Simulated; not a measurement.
# Geometry relaxation, with input and output: GeSi₇ (part 1 of 2)

GeSi₇ (P1, 16 atoms in the cell), computed with DFT PBE, scalar-relativistic, plane waves, PAW, no spin polarisation.

The structure was made by swapping elements on the sites of another compound; it need not be a known phase. It belongs to a series of runs on one base structure; here: Ge and Si exchanged on 2 pairs of sites drawn at random in a supercell of the crystal. Figures and captions count atoms from 1; the log counts them from 0 in places.

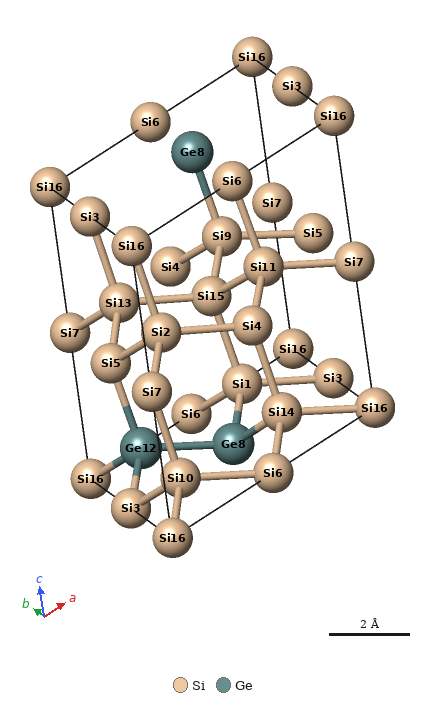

Fig. 1: The starting structure (ball-and-stick view of the cell of the calculation, seen slightly off an axis; atoms are numbered from 1 in the order of the input). Near neighbours in the crystal (not all of them lie inside the picture): Si has 1 Ge at 2.35 to 2.38 Å and 3 Si at 2.34 to 2.43 Å; Si has 4 Si at 2.34 to 2.42 Å; Ge has 1 Ge at 2.40 Å and 3 Si at 2.35 to 2.38 Å.

Input file
```yaml
crystal:
  lattice:
    - [-5.5007066961, 5.5007066961, 0.0]
    - [0.0, 5.5007066961, -5.5007066961]
    - [-5.5007066961, 0.0, -5.5007066961]
  atoms:
    - { symbol: Si, position: [0.6233579955, 0.6226119352, 0.1244324121] }
    - { symbol: Si, position: [0.1223797967, 0.1229385336, 0.6248633702] }
    - { symbol: Si, position: [0.0008873002, 0.503814668, 0.9993279136] }
    - { symbol: Si, position: [0.4993133369, 0.9995759205, 0.5054272639] }
    - { symbol: Si, position: [0.0019400605, 0.5042293342, 0.4958811038] }
    - { symbol: Si, position: [0.5020673074, 0.0042253355, 0.9981544428] }
    - { symbol: Si, position: [0.0016003608, 0.9988040905, 0.5005882311] }
    - { symbol: Ge, position: [0.5031966641, 0.4965073869, 0.9974696725] }
    - { symbol: Si, position: [0.6263147893, 0.6238219119, 0.6279517015] }
    - { symbol: Si, position: [0.1220479066, 0.1342911914, 0.1244194068] }
    - { symbol: Si, position: [0.6277634286, 0.1199039372, 0.6258839632] }
    - { symbol: Ge, position: [0.1245869303, 0.6230449147, 0.1265491659] }
    - { symbol: Si, position: [0.1182602079, 0.6255927078, 0.6271666387] }
    - { symbol: Si, position: [0.6198452175, 0.1253445539, 0.1286616857] }
    - { symbol: Si, position: [0.4978505711, 0.4975847115, 0.5060792637] }
    - { symbol: Si, position: [0.0026623301, 0.9979797343, 0.999663298] }
  symmetry: { detect: false }
basis:
  ecutwfc: 420
kpoints:
  mp_grid: { grid: [2, 2, 2], shift: [0.5, 0.5, 0.5] }
hamiltonian:
  xc: pbe
scf:
  occupations: { method: gaussian, width: 0.1 }
  lower_state_search: "off"
output:
  forces: true
  stress: true
  eigenvalues: true
relax:
  adjacent_minimum: "off"
  f_tol: 0.04
  max_steps: 50
  cell: { stress_tol: 0.3 }
```

Run as:
```bash
dft run input.yaml --threads 4 --pin off --max-ram 9216MiB --backend cpu --events-out ev --progress --plain --runs-dir out
```

The program's output
```
Engine: dft, aarch64-unknown-linux-gnu
Pseudopotentials: kind: paw
Pseudopotential: Si, paw, valence charge 4, recommended cutoff 420 eV (normal), Si.paw
Pseudopotential: Ge, paw, valence charge 14, recommended cutoff 420 eV (normal), Ge.paw
Functional definition: PBE
  parameter kappa = 0.804
  parameter beta = 0.06672455060314922
  exchange = pbe_x(kappa = kappa, mu = beta*pi^2/3)
  correlation = pbe_c(beta = beta)
Crystal: 16 atoms, lattice volume = 332.878 Å³
Basis set: ecut = 420 eV, 6423 PW (Γ), exchange–correlation on 108×108×108 points (8 copies of the dense FFT grid, shifted against one another)
Bands: 58, of which v1, the nominal top of the filled ones, is band 42 counted from 1 (41 counted from 0)
Symmetry: 1 space group operations
k-points: 4 of 8 (time reversal used)
Non-local potential: Si, projectors of the file, l = 0: 2, l = 1: 2, l = 2: 2
Non-local potential: Ge, projectors of the file, l = 0: 2, l = 1: 2, l = 2: 3, l = 3: 1
PAW form: soft (Blöchl's): semilocal exchange-correlation on the pseudo side does not see the compensation charge
PAW one-centre angular grid: Si, 110 points (default); XC on 64 Gauss nodes
PAW one-centre angular grid: Ge, 590 points (default); XC on 64 Gauss nodes
Initial density: superposition of atomic densities (neutral atoms: chi_scale 0, normalization atom), corrected by the library's trained network
Initial wavefunctions: pseudopotential atomic-orbital guess
Functional: x = pbe(κ = 0.804, μ = 0.2195149727645171), c = pbe(β = 0.06672455060314922)
SCF iter   1: F=—  HF=-17490.929020 eV  |F-HF|=—  |Δ(HF+E_count)|=         —  Δρ=2.76e-3  dr2=2.07e-2  ethr=1.77e-3  ⟨swp⟩=8.2  Hψ=1164  notcnv=0
preconditioner: auto → Resta (q_TF=auto, 2.169 Å⁻¹)  ε∞=5.3  [insulator: Δε(μ)=1.085 eV  Ē_g=7.849 eV  σ=0.100 eV  W_gap=1.00  n_scr=58 (ndim 8)  ℏωp=16.3 eV  f_vac=0.000  D(μ)=0.00/eV (n_scr^D=0)  ε∞_Penn≈5.3]
SCF iter   2: F=—  HF=-17490.927538 eV  |F-HF|=—  |Δ(HF+E_count)|=   1.48e-3  Δρ=1.66e-3  dr2=7.50e-3  ethr=2.46e-5  ⟨swp⟩=2.0  Hψ=304  notcnv=0
SCF iter   3: F=—  HF=-17490.928558 eV  |F-HF|=—  |Δ(HF+E_count)|=   1.02e-3  Δρ=6.70e-4  dr2=1.04e-3  ethr=8.93e-6  ⟨swp⟩=2.2  Hψ=353  notcnv=0
SCF iter   4: F=—  HF=-17490.927321 eV  |F-HF|=—  |Δ(HF+E_count)|=   1.24e-3  Δρ=1.87e-4  dr2=1.02e-4  ethr=1.24e-6  ⟨swp⟩=2.2  Hψ=367  notcnv=0
SCF iter   5: F=—  HF=-17490.927300 eV  |F-HF|=—  |Δ(HF+E_count)|=   2.10e-5  Δρ=4.63e-5  dr2=9.28e-6  ethr=1.21e-7  ⟨swp⟩=2.0  Hψ=367  notcnv=0
SCF iter   6: F=—  HF=-17490.927304 eV  |F-HF|=—  |Δ(HF+E_count)|=   4.07e-6  Δρ=1.54e-5  dr2=7.02e-7  ethr=1.11e-8  ⟨swp⟩=2.0  Hψ=364  notcnv=0
SCF iter   7: F=-17490.927304 eV  HF=-17490.927304 eV  |F-HF|=1.10e-7  |Δ(HF+E_count)|=   4.73e-7  Δρ=6.93e-6  dr2=9.84e-8  ethr=1.19e-10  ⟨swp⟩=9.8  Hψ=1149  notcnv=0
SCF 1 converged in 7 iterations: F = -17490.927304 eV  dr2 = 9.84e-8
  greatest PAW one-centre occupation: 0.998 electrons in one spin orbital (limit 2), on the Ge atom at site 7 (counted from 0), in its partial waves of l = 2
relax step   1: F+E_penalty+E_count = -17490.92730438 eV  Δ(F+E_penalty+E_count) = +0.000e0 eV  max|allowed force component| = 9.661e-1 eV/Å  Δτ_max = 0.0000 Å  P = +0.151 GPa  Ω = 332.878 Å³  (7 SCF iters, dr2 threshold 1.00e-7 eV, accepted)
Crystal: 16 atoms, lattice volume = 332.721 Å³
Basis set: ecut = 420 eV, 6501 PW (Γ), exchange–correlation on 108×108×108 points (8 copies of the dense FFT grid, shifted against one another)
Initial density: handed on by an earlier stage of this run
Initial wavefunctions: those handed on with the density
iter 1 solved again at ethr=8.65e-5 eV; its pass at ethr=3.10e-3 eV (dr2=7.27e-2 eV) is discarded
SCF iter   1: F=—  HF=-17491.160759 eV  |F-HF|=—  |Δ(HF+E_count)|=         —  Δρ=4.39e-3  dr2=7.67e-2  ethr=8.65e-5  ⟨swp⟩=1.0  Hψ=1170  notcnv=0
preconditioner: auto → Resta (q_TF=auto, 2.169 Å⁻¹)  ε∞=5.3  [insulator: Δε(μ)=1.053 eV  Ē_g=7.878 eV  σ=0.100 eV  W_gap=1.00  n_scr=58 (ndim 8)  ℏωp=16.3 eV  f_vac=0.000  D(μ)=0.00/eV (n_scr^D=0)  ε∞_Penn≈5.3]
SCF iter   2: F=—  HF=-17491.148077 eV  |F-HF|=—  |Δ(HF+E_count)|=   1.27e-2  Δρ=2.52e-3  dr2=2.50e-2  ethr=8.65e-5  ⟨swp⟩=1.0  Hψ=232  notcnv=0
SCF iter   3: F=—  HF=-17491.143496 eV  |F-HF|=—  |Δ(HF+E_count)|=   4.58e-3  Δρ=3.02e-4  dr2=4.08e-4  ethr=2.97e-5  ⟨swp⟩=3.0  Hψ=364  notcnv=0
SCF iter   4: F=—  HF=-17491.143561 eV  |F-HF|=—  |Δ(HF+E_count)|=   6.53e-5  Δρ=1.16e-4  dr2=5.71e-5  ethr=4.85e-7  ⟨swp⟩=2.0  Hψ=400  notcnv=0
SCF iter   5: F=—  HF=-17491.143556 eV  |F-HF|=—  |Δ(HF+E_count)|=   5.58e-6  Δρ=5.42e-5  dr2=1.17e-5  ethr=6.80e-8  ⟨swp⟩=2.0  Hψ=400  notcnv=0
SCF iter   6: F=-17491.143552 eV  HF=-17491.143551 eV  |F-HF|=9.87e-7  |Δ(HF+E_count)|=   4.37e-6  Δρ=1.62e-5  dr2=1.22e-6  ethr=1.90e-9  ⟨swp⟩=7.5  Hψ=1111  notcnv=0
SCF 2 converged in 6 iterations: F = -17491.143552 eV  dr2 = 1.22e-6
relax step   2: F+E_penalty+E_count = -17491.14355212 eV  Δ(F+E_penalty+E_count) = -2.162e-1 eV  max|allowed force component| = 1.968e-1 eV/Å  Δτ_max = 0.0926 Å  P = -0.125 GPa  Ω = 332.721 Å³  energy of the carried Pulay correction = +2.177e-5 eV  (6 SCF iters, dr2 threshold 1.60e-6 eV, accepted)
Crystal: 16 atoms, lattice volume = 332.759 Å³
Basis set: ecut = 420 eV, 6459 PW (Γ), exchange–correlation on 108×108×108 points (8 copies of the dense FFT grid, shifted against one another)
iter 1 solved again at ethr=1.28e-5 eV; its pass at ethr=3.10e-3 eV (dr2=1.08e-2 eV) is discarded
SCF iter   1: F=—  HF=-17491.202026 eV  |F-HF|=—  |Δ(HF+E_count)|=         —  Δρ=1.62e-3  dr2=1.12e-2  ethr=1.28e-5  ⟨swp⟩=1.0  Hψ=1180  notcnv=0
preconditioner: auto → Resta (q_TF=auto, 2.169 Å⁻¹)  ε∞=5.3  [insulator: Δε(μ)=1.082 eV  Ē_g=7.865 eV  σ=0.100 eV  W_gap=1.00  n_scr=58 (ndim 8)  ℏωp=16.3 eV  f_vac=0.000  D(μ)=0.00/eV (n_scr^D=0)  ε∞_Penn≈5.3]
SCF iter   2: F=—  HF=-17491.199408 eV  |F-HF|=—  |Δ(HF+E_count)|=   2.62e-3  Δρ=9.08e-4  dr2=3.57e-3  ethr=1.28e-5  ⟨swp⟩=1.0  Hψ=232  notcnv=0
SCF iter   3: F=—  HF=-17491.198397 eV  |F-HF|=—  |Δ(HF+E_count)|=   1.01e-3  Δρ=1.15e-4  dr2=3.91e-5  ethr=4.25e-6  ⟨swp⟩=2.0  Hψ=351  notcnv=0
SCF iter   4: F=—  HF=-17491.198382 eV  |F-HF|=—  |Δ(HF+E_count)|=   1.45e-5  Δρ=5.69e-5  dr2=9.83e-6  ethr=4.65e-8  ⟨swp⟩=2.0  Hψ=400  notcnv=0
SCF iter   5: F=—  HF=-17491.198378 eV  |F-HF|=—  |Δ(HF+E_count)|=   4.59e-6  Δρ=1.82e-5  dr2=2.07e-6  ethr=1.17e-8  ⟨swp⟩=2.8  Hψ=388  notcnv=0
SCF iter   6: F=-17491.198377 eV  HF=-17491.198378 eV  |F-HF|=7.69e-8  |Δ(HF+E_count)|=   1.56e-8  Δρ=6.43e-6  dr2=1.95e-7  ethr=1.90e-9  ⟨swp⟩=8.0  Hψ=980  notcnv=0
SCF 3 converged in 6 iterations: F = -17491.198377 eV  dr2 = 1.95e-7
relax step   3: F+E_penalty+E_count = -17491.19837745 eV  Δ(F+E_penalty+E_count) = -5.483e-2 eV  max|allowed force component| = 5.532e-2 eV/Å  Δτ_max = 0.0219 Å  P = -0.028 GPa  Ω = 332.759 Å³  energy of the carried Pulay correction = +1.658e-5 eV  (6 SCF iters, dr2 threshold 1.60e-6 eV, accepted)
Crystal: 16 atoms, lattice volume = 332.691 Å³
iter 1 solved again at ethr=6.79e-7 eV; its pass at ethr=3.10e-3 eV (dr2=5.71e-4 eV) is discarded
SCF iter   1: F=—  HF=-17491.199793 eV  |F-HF|=—  |Δ(HF+E_count)|=         —  Δρ=5.39e-4  dr2=6.34e-4  ethr=6.79e-7  ⟨swp⟩=3.0  Hψ=1132  notcnv=0
preconditioner: auto → Resta (q_TF=auto, 2.169 Å⁻¹)  ε∞=5.3  [insulator: Δε(μ)=1.091 eV  Ē_g=7.866 eV  σ=0.100 eV  W_gap=1.00  n_scr=58 (ndim 8)  ℏωp=16.3 eV  f_vac=0.000  D(μ)=0.00/eV (n_scr^D=0)  ε∞_Penn≈5.3]
SCF iter   2: F=—  HF=-17491.199753 eV  |F-HF|=—  |Δ(HF+E_count)|=   3.97e-5  Δρ=3.09e-4  dr2=2.15e-4  ethr=6.79e-7  ⟨swp⟩=1.0  Hψ=232  notcnv=0
SCF iter   3: F=—  HF=-17491.199740 eV  |F-HF|=—  |Δ(HF+E_count)|=   1.26e-5  Δρ=2.02e-5  dr2=1.42e-6  ethr=2.56e-7  ⟨swp⟩=2.0  Hψ=324  notcnv=0
SCF iter   4: F=—  HF=-17491.199733 eV  |F-HF|=—  |Δ(HF+E_count)|=   7.44e-6  Δρ=8.36e-6  dr2=2.45e-7  ethr=2.28e-10  ⟨swp⟩=9.0  Hψ=1044  notcnv=0
SCF iter   5: F=-17491.199733 eV  HF=-17491.199733 eV  |F-HF|=3.95e-9  |Δ(HF+E_count)|=   1.12e-7  Δρ=2.96e-6  dr2=4.64e-8  ethr=2.28e-10  ⟨swp⟩=4.0  Hψ=752  notcnv=0
SCF 4 converged in 5 iterations: F = -17491.199733 eV  dr2 = 4.64e-8
relax step   4: F+E_penalty+E_count = -17491.19973280 eV  Δ(F+E_penalty+E_count) = -1.355e-3 eV  max|allowed force component| = 1.460e-2 eV/Å  Δτ_max = 0.0114 Å  P = -0.007 GPa  Ω = 332.691 Å³  energy of the carried Pulay correction = +2.595e-5 eV  (5 SCF iters, dr2 threshold 1.91e-7 eV, accepted)
Initial wavefunctions: pseudopotential atomic-orbital guess (no wavefunctions were taken with the density)
iter 1 solved again at ethr=2.59e-7 eV; its pass at ethr=3.10e-3 eV (dr2=2.17e-4 eV) is discarded
SCF iter   1: F=—  HF=-17491.197188 eV  |F-HF|=—  |Δ(HF+E_count)|=         —  Δρ=2.19e-4  dr2=3.45e-6  ethr=2.59e-7  ⟨swp⟩=3.0  Hψ=1725  notcnv=0
preconditioner: auto → Resta (q_TF=auto, 2.169 Å⁻¹)  ε∞=5.3  [insulator: Δε(μ)=1.092 eV  Ē_g=7.866 eV  σ=0.100 eV  W_gap=1.00  n_scr=58 (ndim 8)  ℏωp=16.3 eV  f_vac=0.000  D(μ)=0.00/eV (n_scr^D=0)  ε∞_Penn≈5.3]
SCF iter   2: F=—  HF=-17491.199220 eV  |F-HF|=—  |Δ(HF+E_count)|=   2.03e-3  Δρ=1.10e-4  dr2=8.61e-7  ethr=4.10e-9  ⟨swp⟩=2.0  Hψ=349  notcnv=0
SCF iter   3: F=—  HF=-17491.199912 eV  |F-HF|=—  |Δ(HF+E_count)|=   6.91e-4  Δρ=2.45e-6  dr2=5.67e-9  ethr=6.86e-12  ⟨swp⟩=7.2  Hψ=1112  notcnv=0
SCF iter   4: F=-17491.199912 eV  HF=-17491.199912 eV  |F-HF|=2.18e-10  |Δ(HF+E_count)|=   2.49e-7  Δρ=4.96e-7  dr2=1.13e-9  ethr=6.75e-12  ⟨swp⟩=4.0  Hψ=749  notcnv=0
SCF 5 converged in 4 iterations: F = -17491.199912 eV  dr2 = 1.13e-9
relax step   5: F+E_penalty+E_count = -17491.19991183 eV  Δ(F+E_penalty+E_count) = -1.790e-4 eV  max|allowed force component| = 1.460e-2 eV/Å  Δτ_max = 0.0000 Å  P = -0.006 GPa  Ω = 332.691 Å³  stress off target by 2.15e-2 GPa  SCF on the basis re-selected at this cell (its energy is not comparable with the rows above)  (4 SCF iters)
```

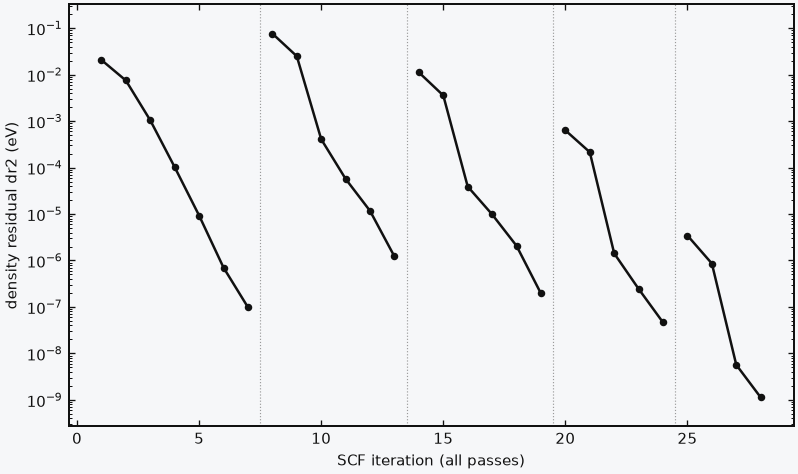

Fig. 2: Convergence of the self-consistent field: density residual dr2 against the SCF iteration. The dotted lines part the SCF passes of the relaxation: geometry steps, rejected trials and re-solves on a re-selected basis. The 5 passes take 4 to 7 iterations each, 28 in all.

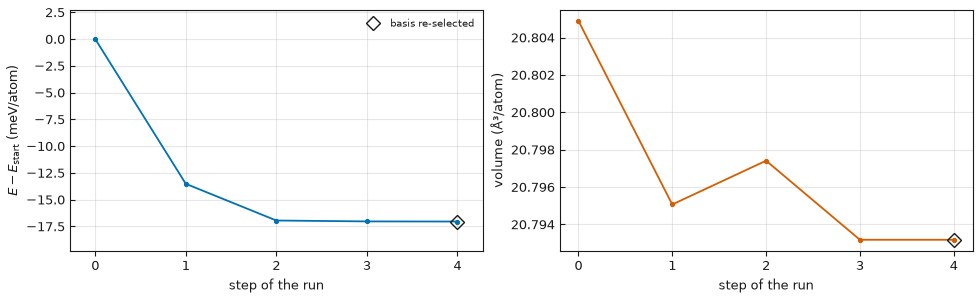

Fig. 3: Progress of the relaxation, step by step (the first geometry is step 0 here and step 1 in the log).

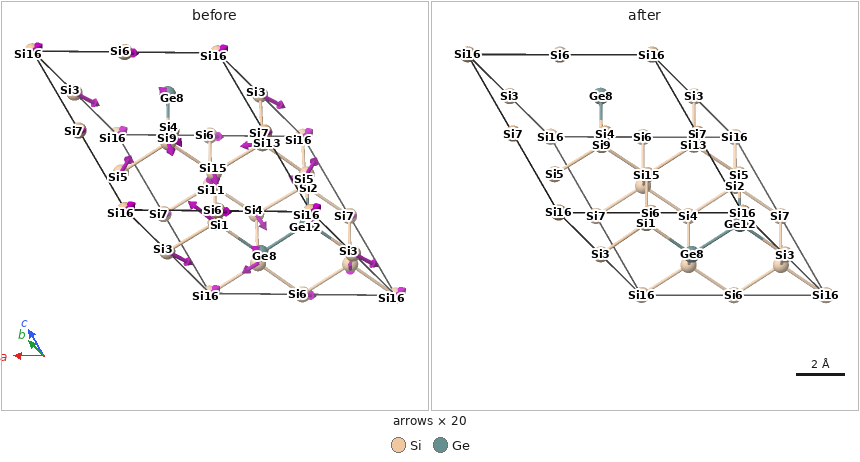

Fig. 4: Before (left) and after (right) the relaxation, at one scale (ball-and-stick view of the cell of the calculation, seen at an oblique angle). The pink arrows give the displacements (without the part carried along by the change of the cell), magnified 20 times. Si1 moves most relative to the cell: 0.078 Å. Largest moves by element: Si 0.078 Å, Ge 0.028 Å. Cell: a = c 7.779 → 7.725 Å (−0.7 %), b 7.779 → 7.726 Å (−0.7 %), α 60.0° → 60.9°, β 60.0° → 60.9°, γ 60.0° → 60.9°. Volume −0.1 %. Among the contacts that change: Si14–Si16 2.432 → 2.367 Å, Si10–Si16 2.417 → 2.359 Å, Ge8–Si9 2.347 → 2.406 Å, Ge8–Si14 2.358 → 2.406 Å. Among the angles that change: Si3–Si13–Si5 112.3° → 107.2°, Si1–Si3–Ge12 110.8° → 106.4°, Si3–Si1–Si6 107.4° → 111.3°. The space group (tolerance 0.01 Å) goes from P1 (No. 1) to C2/m (No. 12). The energy falls by 17.0 meV per atom in 3 geometry steps. The largest force component goes from 0.97 to 0.015 eV/Å. The pressure goes from 0.15 to −0.01 GPa. A last SCF at the same geometry on a re-selected plane-wave basis shifts the energy by next to nothing (0.0 meV per atom). (Atoms are counted from 1 in the order of the input.)

```
basis re-selected at this cell: Δ(F+E_penalty+E_count) = -1.790e-4 eV, ΔP = +0.000 GPa vs the last step (what re-selecting the basis moved, of the pressure what is left beyond the Pulay correction that the steps carried, after the strain that the cell walked since its last selection, with what the two solves' SCF thresholds leave and, on support functions, any second-order correction that the steps lacked; it is no measure of the basis error at this ecutwfc). This SCF's stress stands 2.15e-2 GPa from its target on what of the cell is left free (relax.cell.stress_tol is 3.00e-1 GPa) and its largest allowed force component is 1.46e-2 eV/Å (relax.f_tol is 4.00e-2 eV/Å): within both
SCF converged after 4 iterations
Free energy (F): -17491.199912 eV
Harris-Foulkes:  -17491.199912 eV  (|F-HF|=2.18e-10)
Internal energy: -17491.199912 eV  (E = F + TS)
E sigma→0 (E₀):  -17491.199912 eV
Fermi energy:    6.526468 eV
```

Cost: the PBE cell relaxation behind this (16 atoms in its input) took 19 s on 4 threads of Arm Neoverse V1, with a peak memory of 0.7 GiB. The host was shared with other jobs. The program was a development build.
